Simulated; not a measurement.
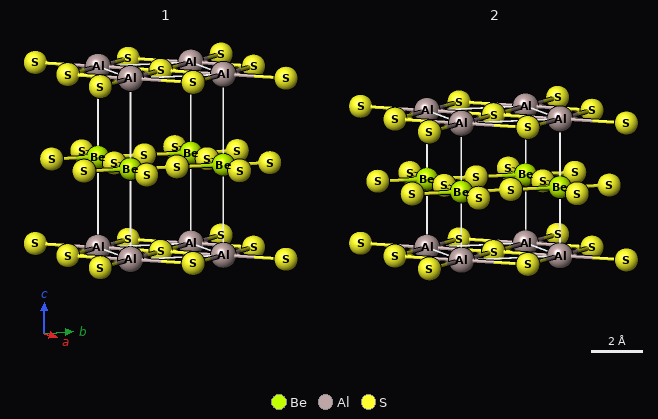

Two geometries of a crystal of BeAlS$_{3}$ (a generated structure, set up in P4/mmm) (coarse preliminary run), drawn at one scale. One is the start of a relaxation, the other its converged end. Style: ball-and-stick. Shown: the cell of the calculation, slightly off an axis.

Theory: DFT PBE, scalar-relativistic, plane waves, PAW. (plane-wave cutoff 420 eV; k-point mesh 4 × 4 × 4; occupations gaussian; smearing width 0.1 eV; no spin polarisation; cell and atoms relaxed; force threshold 0.04 eV/Å; at most 70 steps)

### Which one is relaxed?

Structure 1 is the relaxed one. The atoms keep their places relative to the cell (all moves are under 0.005 Å). Cell: a = b 4.135 → 3.898 Å (−5.7 %), c 5.471 → 7.233 Å (+32.2 %). Volume +17.5 %. Some distances before and after: Al–S 2.924 → 2.756 Å, Be–S 2.067 → 1.949 Å. The space group stays P4/mmm (No. 123). The energy falls by 0.705 eV per cell of the calculation in 8 accepted moves (10 points after the start). All forces vanish by symmetry, so only the cell relaxes. Pressure: −4.38 GPa at the start and 0.02 GPa at the end. The SCF was repeated twice at an unchanged geometry on a basis and grid sized afresh for the cell, which shifted the energy by 20.4 meV per cell of the calculation at most.

Limits of the set-up: the k-point mesh is coarse for a cell with partly filled bands.

Run time: the PBE cell relaxation behind this (5 atoms in its input) needed 34 s on one thread of Intel Xeon Platinum 8259CL (Skylake/Cascade Lake), with a peak memory of 0.42 GiB. Launch command: `dft run input.yaml --threads 1 --pin off --max-ram 2560MiB --backend cpu --events-out ev --progress --plain --runs-dir out`. The host was shared, and the program was a development build.
